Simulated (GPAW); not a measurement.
# 1 ML Cr on Ir(001), 1 substrate layers: exchange couplings by hand from total energies

Can a spin model with one coupling foretell the energy of a further order of 1 ML Cr on Ir(001), 1 substrate layers?

Main program and level: GPAW 26.7.0; PBE; plane waves with GPAW's PAW setups, scalar-relativistic.

**1. Set-up**

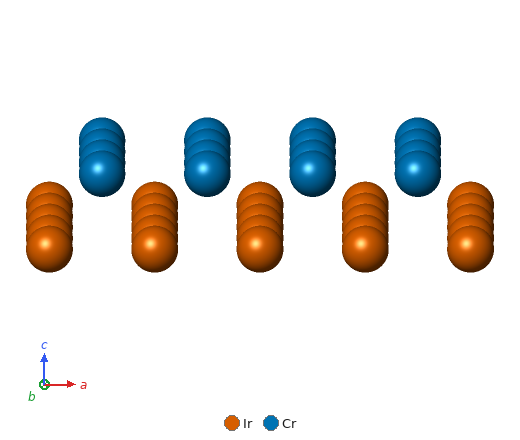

Start, viewed nearly edge on; iridium orange, chromium blue. 4×4×1 cells are drawn. Some periodic images of atoms are drawn too.

The cell holds 2 atoms: 1 Ir and 1 Cr. Cell: a = 2.709 Å, b = 2.709 Å, c = 15.809 Å, α = 90.0°, β = 90.0°, γ = 90.0°. pseudomorphic film on the substrate's lattice, hard-sphere layer spacings, unrelaxed, 14 A of vacuum. Vacuum lies along c.

**2. The parallel order**

All energies count from this run.

order1.py reads:

```python
import json
import numpy as np
from ase import Atoms
from ase.parallel import paropen, parprint
from gpaw import GPAW

atoms = Atoms(['Ir', 'Cr'],
    cell=[[2.709068, 0.0, 0.0],
         [0.0, 2.709068, 0.0],
         [0.0, 0.0, 15.808658]],
    scaled_positions=[[0.0, 0.0, 0.442795],
         [0.5, 0.5, 0.557205]],
    pbc=True,
    magmoms=[0.0, 2.5])
atoms.calc = GPAW(mode={'name': 'pw', 'ecut': 550},
    xc='PBE',
    kpts={'size': (10, 10, 1), 'gamma': True},
    occupations={'name': 'fermi-dirac', 'width': 0.1},
    convergence={'density': 1e-05, 'energy': 1e-05},
    maxiter=200,
    symmetry={'tolerance': 1e-4},
    txt='order1.txt')
e = atoms.get_potential_energy(force_consistent=True)
res = {'free_energy': e, 'energy_sigma0': atoms.get_potential_energy(), 'fermi_energy': atoms.calc.get_fermi_level()}
res['moments'] = atoms.get_magnetic_moments().tolist()
res['total'] = atoms.get_magnetic_moment()
parprint('site moments (muB):', np.round(res['moments'], 3))
parprint(f"total moment: {res['total']:.3f} muB")
parprint(f'free energy: {e:.6f} eV')
atoms.calc.write('order1.gpw')
n = atoms.calc.get_pseudo_density()
up, down = (atoms.calc.get_pseudo_density(spin=i) for i in (0, 1))
np.savez('grids.npz', density=n, spin=up - down)
with paropen('results.json', 'w') as f:
    json.dump(res, f)
```

Launch:

```bash
OMP_NUM_THREADS=1 python3 order1.py > order1.log
```

The program printed:

```text
site moments (muB): [-0.079  3.076]
total moment: 3.760 muB
free energy: -16.394468 eV

--- order1.txt ---
Input parameters:
  mode=PW(ecut=550),
  convergence={'density': 1e-05, 'energy': 1e-05},
  kpts=MonkhorstPack(size=(10, 10, 1), gamma=True),
  maxiter=200,
  occupations=Occupations(name='fermi-dirac', width=0.1),
  symmetry=Symmetry(tolerance=0.0001),
  xc=XC(name='PBE')

Diagonalizing LCAO Hamiltonian
[...]
|          5 |        -5.638 |     1.000 |        -4.979 |     1.000 |
|          6 |        -3.258 |     1.000 |        -1.401 |     1.000 |
[...]
|         15 |         0.686 |     0.000 |         2.601 |     0.000 |
|         16 |         3.592 |     0.000 |         3.999 |     0.000 |
|         17 |         4.196 |     0.000 |         4.431 |     0.000 |
|         18 |         5.876 |     0.000 |         6.190 |     0.000 |

No gap
No difference between direct/indirect transitions


[key lines of the parts left out:]
Free energy:     -16.394468
Converged in 23 steps
dipole moment: (-9.802179, -9.802179, 0.068027)  # |e|*Ang
Fermi level: -0.518
```

Elapsed: 29 s, on 1 MPI rank of AMD EPYC 9R45, shared host; peak memory 0.24 GiB.

Spin moment in the augmentation sphere by atom:

```tsv
atom	spin moment in the augmentation sphere (μB)
Ir1	-0.08
Cr2	3.08
```

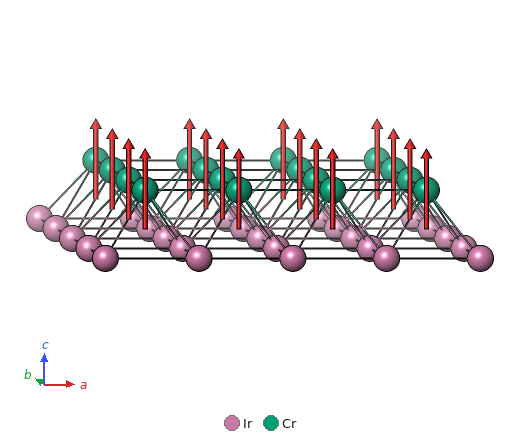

Spin moment in the augmentation sphere as arrows, the longest 3.08 μB. Up and down stand for the sign. Arrows give size and sign along the axis of quantisation, drawn up and down the page. 4×4×1 cells are drawn. Some periodic images of atoms are drawn too.

Numbers from this step:

* magnetization: 3.760 μB
* final state: ferromagnetic

After 23 cycles the largest moment stands at 3.08 μB.

**3. The orders used for the fit**

The other orders were run with the same settings, on meshes that hold the same points. Free energies (smearing 0.1 eV, its entropy term included) are divided by the number of Cr atoms; q is in fractions of the reciprocal vectors of the first run's cell.

```tsv
order	atoms	mesh	free energy (eV)	eV per Cr	largest moment (μB)
F +	2	10×10×1	-16.3945	-16.3945	3.08
AF q=(1/2,1/2,0) +-	4	5×10×1	-33.0783	-16.5391	2.75
```

**4. Counting neighbours**

With E = −Σ J e_i·e_j over ordered pairs of unit vectors, turning a neighbour from parallel to opposed costs 2J a Cr atom. So an order lies 2 Σ n J over the parallel one, n being the opposed neighbours in each shell.

```tsv
shell	distance (Å)	neighbours	opposed in AF q=(1/2,1/2,0) +-	opposed in AF q=(0,1/2,0) +-
J1	2.71	4	4	2
J2	3.83	4	0	4
```

Only J1 is kept.

**5. Solving**

```
2 × 4 × J1 = -144.68 meV    (AF q=(1/2,1/2,0) +-)
J1 = -18.08 meV
```

**6. The test**

The couplings now give the orders that were left out:

```
2 × 2 × (-18.08) = -72.32 meV    (AF q=(0,1/2,0) +-)
```

The runs themselves:

```tsv
order	atoms	mesh	free energy (eV)	eV per Cr	largest moment (μB)	over the parallel order (meV)	foretold (meV)
AF q=(0,1/2,0) +-	4	10×5×1	-33.1134	-16.5567	2.91	-162.21	-72.32
```

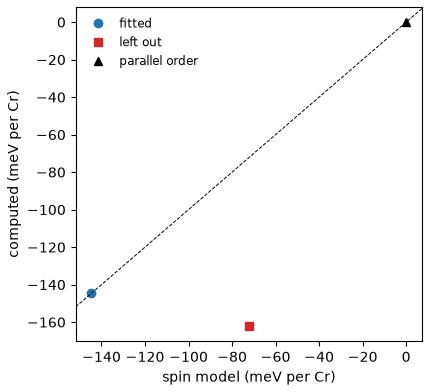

Computed energies of the orders against the model; the dashed line marks agreement.

**7. One more shell**

The miss asks for the next shell, which takes one more order into the fit and leaves none for a test.

```
2 × 4 × J1 = -144.68 meV    (AF q=(1/2,1/2,0) +-)
2 × 2 × J1 + 2 × 4 × J2 = -162.21 meV    (AF q=(0,1/2,0) +-)
J1 = -18.08 meV
J2 = -11.23 meV
```

**8. Results**

- J1 (Cr–Cr at 2.71 Å): -18.1 meV
- largest miss on the orders left out: 90 meV
- J1 with 2 shells: -18.1 meV
- J2 with 2 shells: -11.2 meV

The model misses the order left out by 90 meV, 55 % of the span of the orders, so it fails: these couplings alone don't describe the crystal. With the next shell added the couplings are J1 = -18.08 and J2 = -11.23 meV, untested. The first dropped shell that the test feels is J2 at 3.83 Å. The site moments spread by 11 % over the orders, so moments are not rigid and part of the miss lies outside a spin model. In a metal couplings reach far, and the mesh was not tested. The couplings are effective ones: further shells with opposed neighbours are folded into them or show in the miss. No mean-field temperature is given: it needs a model that holds, an unfrustrated order and couplings in all three dimensions.

[Logs and program files are shortened in this print: banners, set-up blocks, solver, clock and traceback lines can be left out without a mark of their own.]

[Logs are printed without paths, hosts, clocks, repeated set-up lines and the standing remarks that a program may print on its own settings, such as how far it seeks lower states.]

[Hosts, paths, dates, database ids (printed as entryN), source tags and the programs' standing remarks are cut or masked in the printed files.]

[Where a cell is said to come from a database of computed structures, the database is the Materials Project.]
